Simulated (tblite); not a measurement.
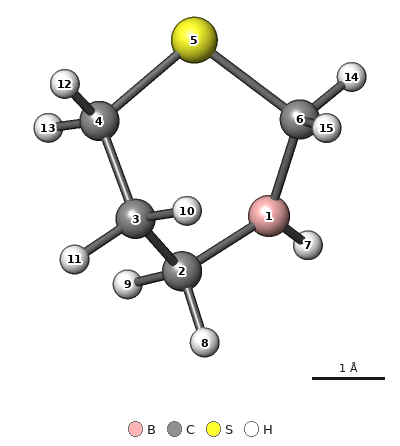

**Figure 1.** The starting structure (ball-and-stick view, seen at an oblique angle; atoms are numbered from 1 in the order of the input).

## Saddle-point search of C4H9BS

- system: C4H9BS
- method: GFN2-xTB saddle search (eigenvector following) and harmonic vibrations, gas phase (tblite 0.8.0)

Input file:
```
{"job": {"xc": "GFN2-xTB", "basis": "xTB", "kind": "saddle"}, "charge": 0, "multiplicity": 1}
B      1.233163    -0.839270    -0.312175
C     -0.291806    -1.218789    -0.283029
C     -1.171950    -0.169432     0.397564
C     -1.053028     1.172608    -0.303521
S      0.640220     1.881443    -0.260663
C      1.661496     0.490846     0.399112
H      2.010071    -1.515857    -0.868481
H     -0.427358    -2.183771     0.214450
H     -0.654099    -1.376829    -1.304528
H     -0.885991    -0.063030     1.445928
H     -2.223153    -0.471910     0.370148
H     -1.695683     1.918700     0.164981
H     -1.328401     1.079389    -1.355451
H      2.684747     0.814118     0.216381
H      1.501772     0.481785     1.479284
```

The first line tells a small driver script what to run in tblite; the rest is the geometry in Å.

Hardware: 1 CPU thread, shared host.

Command:
```bash
OMP_NUM_THREADS=1 python <driver script> task.json out
```

What the program printed:
```
step      E/eV     max force
  0    -479.35204   0.0242
  1    -479.35600   0.0937
  2    -479.35273   0.0217
  3    -479.35546   0.0240
  4    -479.35733   0.0402
  5    -479.35837   0.0371
  6    -479.35848   0.0150
  7    -479.35849   0.0020
lowest wavenumbers (cm-1): -95.1 104.8 276.7 304.6 366.0 500.7
```

Trajectory as extended XYZ (Å, eV, eV/Å), 8 frames, from step=0 to step=7:
```
15
Properties=species:S:1:pos:R:3:forces:R:3 step=0 energy=-479.35204
B     1.2332   -0.8393   -0.3122   -0.0030   0.0010  -0.0070
C    -0.2918   -1.2188   -0.2830    0.0030   0.0000   0.0070
C    -1.1719   -0.1694    0.3976   -0.0120  -0.0030  -0.0140
C    -1.0530    1.1726   -0.3035    0.0020   0.0020   0.0060
S     0.6402    1.8814   -0.2607    0.0020  -0.0010   0.0010
C     1.6615    0.4908    0.3991    0.0050   0.0000   0.0030
H     2.0101   -1.5159   -0.8685   -0.0040   0.0130  -0.0200
H    -0.4274   -2.1838    0.2144    0.0050   0.0030   0.0080
H    -0.6541   -1.3768   -1.3045   -0.0070  -0.0080   0.0020
H    -0.8860   -0.0630    1.4459    0.0040   0.0040   0.0100
H    -2.2232   -0.4719    0.3701    0.0070   0.0040   0.0030
H    -1.6957    1.9187    0.1650    0.0020  -0.0020  -0.0080
H    -1.3284    1.0794   -1.3555    0.0040  -0.0050  -0.0080
H     2.6847    0.8141    0.2164   -0.0030  -0.0040   0.0100
H     1.5018    0.4818    1.4793   -0.0060  -0.0040   0.0060
15
Properties=species:S:1:pos:R:3:forces:R:3 step=1 energy=-479.35600
B     1.2221   -0.8215   -0.3426    0.0010  -0.0040  -0.0100
C    -0.2973   -1.2200   -0.2689   -0.0030  -0.0360  -0.0150
C    -1.1770   -0.1629    0.4007    0.0010   0.0050  -0.0080
C    -1.0443    1.1698   -0.3157    0.0010   0.0490  -0.0290
S     0.6309    1.9112   -0.1656   -0.0490  -0.0790   0.0120
C     1.6635    0.4851    0.4042   -0.0160   0.0210   0.0150
H     1.9862   -1.4702   -0.9505   -0.0260   0.0280   0.0110
H    -0.4008   -2.1699    0.2673    0.0080   0.0340  -0.0150
H    -0.6862   -1.4211   -1.2740    0.0120   0.0020   0.0410
H    -0.8945   -0.0446    1.4491   -0.0010   0.0020  -0.0030
H    -2.2286   -0.4628    0.3726    0.0010   0.0000   0.0000
H    -1.7270    1.9133    0.1011    0.0470  -0.0370  -0.0330
H    -1.2541    1.0530   -1.3831    0.0270   0.0140   0.0720
H     2.6842    0.8137    0.2181   -0.0020   0.0000   0.0040
H     1.5229    0.4270    1.4872    0.0010   0.0010  -0.0410
15
Properties=species:S:1:pos:R:3:forces:R:3 step=2 energy=-479.35273
B     1.2303   -0.8368   -0.3169   -0.0040   0.0060  -0.0030
C    -0.2936   -1.2186   -0.2802    0.0010   0.0070   0.0080
C    -1.1743   -0.1679    0.3978   -0.0060  -0.0020  -0.0050
C    -1.0520    1.1727   -0.3052    0.0030  -0.0050   0.0050
S     0.6329    1.8953   -0.2239    0.0080   0.0050   0.0060
C     1.6625    0.4919    0.3945    0.0040   0.0000   0.0030
H     2.0058   -1.5145   -0.8731    0.0020   0.0050  -0.0210
H    -0.4239   -2.1808    0.2234    0.0030  -0.0050   0.0120
H    -0.6596   -1.3840   -1.2989   -0.0090  -0.0080  -0.0050
H    -0.8897   -0.0595    1.4465    0.0010   0.0030   0.0050
H    -2.2253   -0.4703    0.3693    0.0030   0.0030   0.0020
H    -1.7087    1.9157    0.1476   -0.0060   0.0040  -0.0040
H    -1.3053    1.0741   -1.3620    0.0030  -0.0060  -0.0150
H     2.6837    0.8173    0.2043   -0.0020  -0.0020   0.0060
H     1.5173    0.4654    1.4767   -0.0020  -0.0050   0.0060
15
Properties=species:S:1:pos:R:3:forces:R:3 step=3 energy=-479.35546
B     1.2241   -0.8264   -0.3337   -0.0030  -0.0010  -0.0040
C    -0.2966   -1.2194   -0.2723   -0.0010  -0.0100  -0.0030
C    -1.1773   -0.1646    0.3995    0.0000   0.0020  -0.0020
C    -1.0467    1.1710   -0.3118    0.0010   0.0130  -0.0100
S     0.6285    1.9085   -0.1750   -0.0150  -0.0170   0.0080
C     1.6634    0.4886    0.3984   -0.0040   0.0040   0.0040
H     1.9926   -1.4874   -0.9203   -0.0070   0.0110  -0.0080
H    -0.4089   -2.1733    0.2529    0.0050   0.0110   0.0000
H    -0.6774   -1.4090   -1.2819    0.0010  -0.0040   0.0140
H    -0.8949   -0.0499    1.4483   -0.0010   0.0020  -0.0010
H    -2.2286   -0.4654    0.3703    0.0000   0.0010   0.0000
H    -1.7235    1.9132    0.1134    0.0120  -0.0100  -0.0140
H    -1.2654    1.0602   -1.3763    0.0130   0.0020   0.0190
H     2.6833    0.8170    0.2070    0.0010   0.0000   0.0030
H     1.5273    0.4370    1.4815    0.0000  -0.0030  -0.0080
15
Properties=species:S:1:pos:R:3:forces:R:3 step=4 energy=-479.35733
B     1.2178   -0.8162   -0.3496    0.0030  -0.0070  -0.0080
C    -0.2992   -1.2207   -0.2641   -0.0020  -0.0240  -0.0090
C    -1.1809   -0.1618    0.4003    0.0010   0.0030  -0.0040
C    -1.0407    1.1694   -0.3175    0.0000   0.0200  -0.0140
S     0.6238    1.9187   -0.1297   -0.0230  -0.0320   0.0080
C     1.6643    0.4856    0.4021   -0.0070   0.0060   0.0040
H     1.9784   -1.4597   -0.9668   -0.0200   0.0190   0.0090
H    -0.3930   -2.1651    0.2828    0.0050   0.0240  -0.0100
H    -0.6933   -1.4350   -1.2638    0.0080   0.0010   0.0270
H    -0.9030   -0.0417    1.4498   -0.0010   0.0010  -0.0020
H    -2.2325   -0.4609    0.3679    0.0010   0.0000   0.0000
H    -1.7340    1.9109    0.0819    0.0200  -0.0160  -0.0160
H    -1.2270    1.0489   -1.3876    0.0150   0.0050   0.0340
H     2.6828    0.8170    0.2092   -0.0010   0.0000   0.0010
H     1.5367    0.4108    1.4852    0.0020  -0.0010  -0.0190
15
Properties=species:S:1:pos:R:3:forces:R:3 step=5 energy=-479.35837
B     1.2116   -0.8061   -0.3640    0.0100  -0.0140  -0.0100
C    -0.3012   -1.2225   -0.2563   -0.0010  -0.0260  -0.0110
C    -1.1845   -0.1598    0.4008    0.0010   0.0020  -0.0040
C    -1.0343    1.1676   -0.3224   -0.0040   0.0100  -0.0090
S     0.6206    1.9229   -0.0950   -0.0140  -0.0110   0.0050
C     1.6647    0.4821    0.4068   -0.0030  -0.0040  -0.0040
H     1.9635   -1.4300   -1.0119   -0.0240   0.0210   0.0190
H    -0.3773   -2.1570    0.3105    0.0030   0.0250  -0.0140
H    -0.7068   -1.4597   -1.2459    0.0100   0.0040   0.0250
H    -0.9119   -0.0351    1.4511    0.0000   0.0010  -0.0020
H    -2.2364   -0.4571    0.3642    0.0010   0.0000   0.0000
H    -1.7388    1.9094    0.0552    0.0120  -0.0090  -0.0090
H    -1.1939    1.0397   -1.3957    0.0080   0.0020   0.0230
H     2.6824    0.8161    0.2139    0.0000   0.0000   0.0000
H     1.5422    0.3895    1.4888    0.0010  -0.0010  -0.0090
15
Properties=species:S:1:pos:R:3:forces:R:3 step=6 energy=-479.35848
B     1.2090   -0.7997   -0.3733    0.0060  -0.0020  -0.0040
C    -0.3006   -1.2241   -0.2531    0.0000  -0.0050  -0.0020
C    -1.1829   -0.1589    0.4017    0.0000   0.0010   0.0000
C    -1.0305    1.1654   -0.3266    0.0000   0.0000   0.0000
S     0.6271    1.9157   -0.1054    0.0020  -0.0040   0.0000
C     1.6635    0.4760    0.4168    0.0000  -0.0020   0.0000
H     1.9527   -1.4012   -1.0495   -0.0090   0.0090   0.0080
H    -0.3662   -2.1518    0.3246    0.0000   0.0030  -0.0020
H    -0.7135   -1.4735   -1.2356    0.0010   0.0010   0.0030
H    -0.9098   -0.0305    1.4513    0.0000   0.0000   0.0000
H    -2.2351   -0.4551    0.3667    0.0000   0.0000   0.0000
H    -1.7320    1.9107    0.0481    0.0000   0.0000   0.0000
H    -1.1907    1.0334   -1.3985    0.0000   0.0000   0.0000
H     2.6838    0.8085    0.2362   -0.0030  -0.0010   0.0000
H     1.5253    0.3852    1.4965    0.0010   0.0000  -0.0040
15
Properties=species:S:1:pos:R:3:forces:R:3 step=7 energy=-479.35849
B     1.2084   -0.7990   -0.3738    0.0000  -0.0010   0.0000
C    -0.3009   -1.2243   -0.2524    0.0000  -0.0010   0.0000
C    -1.1837   -0.1589    0.4015    0.0000   0.0000   0.0000
C    -1.0301    1.1654   -0.3267    0.0000   0.0000   0.0000
S     0.6260    1.9168   -0.0998    0.0000   0.0020   0.0000
C     1.6638    0.4761    0.4162    0.0000  -0.0010  -0.0010
H     1.9515   -1.3998   -1.0503    0.0000   0.0000   0.0000
H    -0.3656   -2.1512    0.3265    0.0000   0.0010   0.0000
H    -0.7141   -1.4751   -1.2343    0.0000   0.0000   0.0010
H    -0.9116   -0.0304    1.4513    0.0000   0.0000   0.0000
H    -2.2359   -0.4549    0.3655    0.0000   0.0000   0.0000
H    -1.7332    1.9103    0.0457    0.0000   0.0000   0.0000
H    -1.1869    1.0330   -1.3990    0.0000   0.0000   0.0000
H     2.6836    0.8090    0.2337    0.0010   0.0000   0.0000
H     1.5286    0.3831    1.4960    0.0000   0.0000   0.0010
```

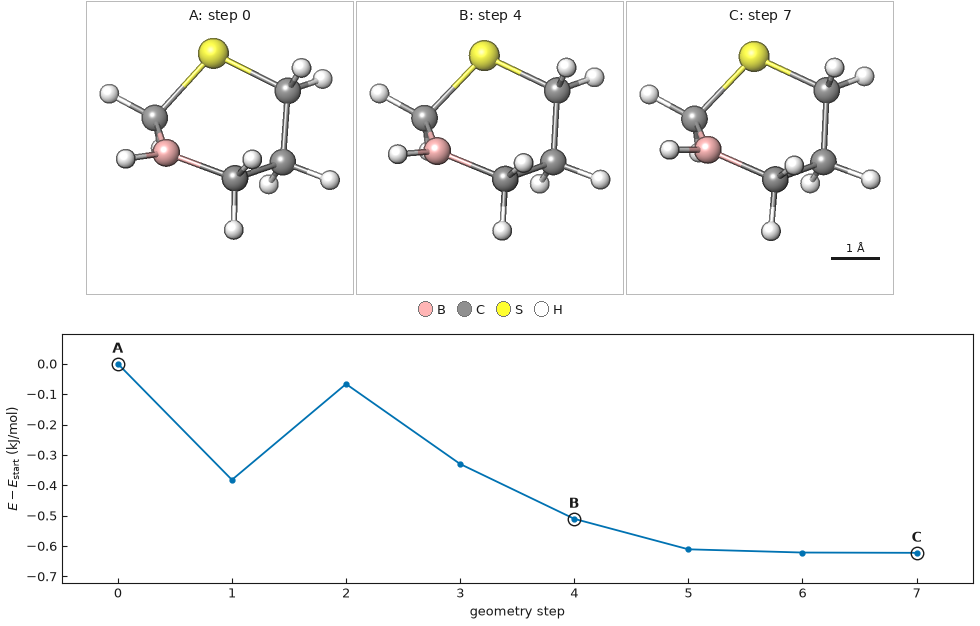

**Figure 2.** Frames of the saddle-point search (ball-and-stick view, seen at a tilt) above the curves, on which the letters mark them (steps are counted from 0).

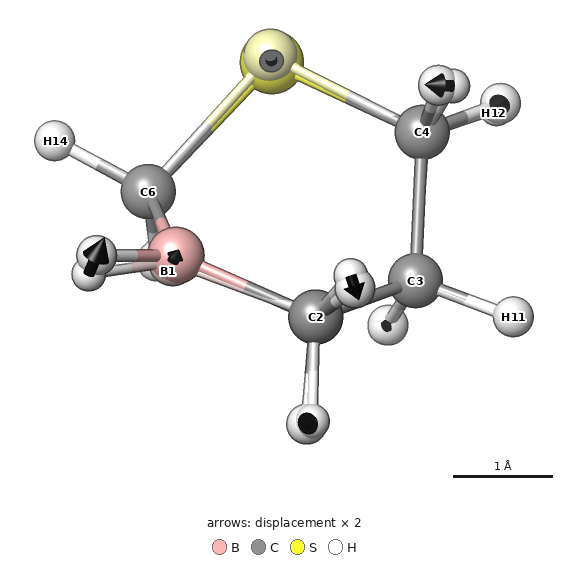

**Figure 3.** Start (faint) and end (solid) with the displacements as black arrows, magnified 2 times (ball-and-stick view, seen at a tilt). The two geometries are laid on each other by the best rigid fit. The largest move after the best rigid fit is that of H7, 0.22 Å. Largest moves by element: H 0.22 Å, S 0.17 Å, B 0.08 Å, C 0.03 Å. After 7 geometry steps the energy has fallen by 0.62 kJ/mol. The largest force component goes from 0.02 to 0.002 eV/Å. (Atoms are counted from 1 in the order of the input.)

Results in brief:

- outcome: converged
- total energy: −479.3585 eV
- point group: C1
- wall time: 1.9 s
- peak memory: 0.2 GiB

Hardware: one thread of Intel Xeon Platinum 8488C. The machine was shared with other jobs.
